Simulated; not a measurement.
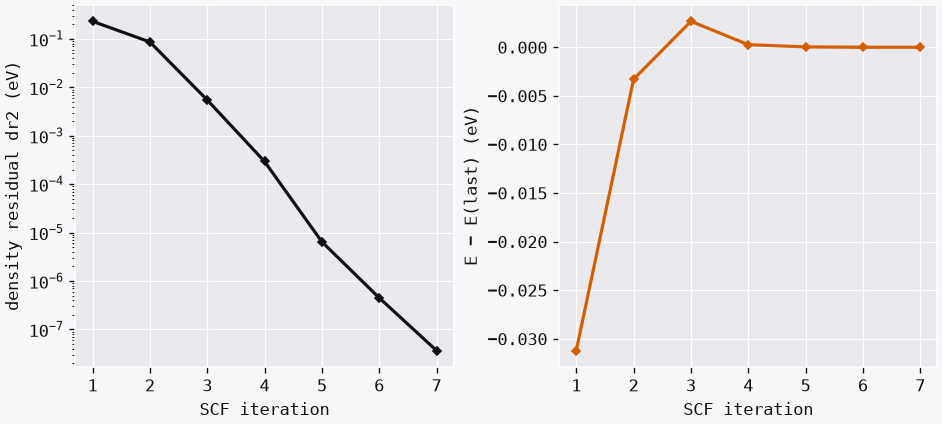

The plot shows the SCF iterations of a calculation: density residual dr2, Harris–Foulkes energy less its last value. The starting density is a sum of atomic densities corrected by a trained network.

Si₂P₃ (10 atoms in the cell), run with an electronic-structure code.

```
crystal:
  lattice:
    - [5.6553712599, 0.0, 0.0]
    - [0.0, 5.6553712599, 0.0]
    - [0.0, 0.0, 5.6553712599]
  atoms:
    - { symbol: Si, position: [0.25, 0.25, 0.25] }
    - { symbol: Si, position: [0.25, 0.75, 0.75] }
    - { symbol: Si, position: [0.75, 0.75, 0.25] }
    - { symbol: Si, position: [0.75, 0.25, 0.75] }
    - { symbol: P, position: [0.0, 0.5, 0.5] }
    - { symbol: P, position: [0.0, 0.5, 0.0] }
    - { symbol: P, position: [0.5, 0.0, 0.5] }
    - { symbol: P, position: [0.0, 0.0, 0.5] }
    - { symbol: P, position: [0.5, 0.0, 0.0] }
    - { symbol: P, position: [0.5, 0.5, 0.0] }
basis:
  ecutwfc: 420
kpoints:
  mp_grid: { grid: [8, 8, 8] }
hamiltonian:
  xc: pbe
scf:
  occupations: { method: gaussian, width: 5.0 }
  max_iter: 50
output:
  forces: true
  eigenvalues: true
  stress: true
```

Run as:
```bash
dft run input.yaml --threads 1 --pin off --max-ram 2560MiB --backend cpu --events-out ev --progress --plain --runs-dir out
```

**Was self-consistency reached?**

It converged, after 7 iterations. The residual falls at every step.

**Is anything amiss with this input?**

The input holds a fault (a smearing of electronvolts). The SCF closed all the same, which doesn't make the results meaningful for the real system.

The run behind this (10 atoms in its input) needed 34 s of wall time on one thread of Arm Neoverse V2, with a peak memory of 0.61 GiB. The host was shared with other jobs. The program was a development build.
